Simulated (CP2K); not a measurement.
# Imidazole: bond lengths and angles

Imidazole (C₃H₄N₂), its geometry optimised with PBE in CP2K. Hydrogen atoms carry no label.

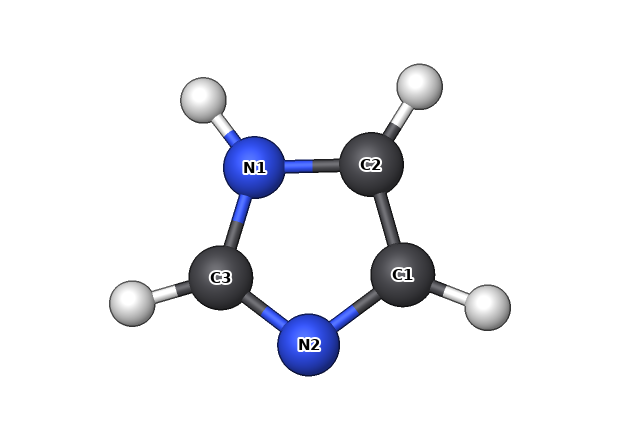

All atoms other than hydrogen lie in one plane, to within 0.01 Å. Among the bonds without hydrogen the shortest is a C–N bond with 1.324 Å, the longest a C–N bond with 1.383 Å.

| bond | length (Å) |
| --- | --- |
| C1–C2 | 1.378 |
| C1–N2 | 1.382 |
| C2–N1 | 1.383 |
| N1–C3 | 1.373 |
| C3–N2 | 1.324 |

```
   angle  degrees
C2–C1–N2    110.8
C1–C2–N1    105.1
C2–N1–C3    107.3
N1–C3–N2    111.6
C1–N2–C3    105.2
```

The run (CP2K, relaxation, PBE, C3H4N2, 9 atoms, basis TZV2P-MOLOPT) took 2.5 min on 2 threads of Arm Neoverse V1, shared host.
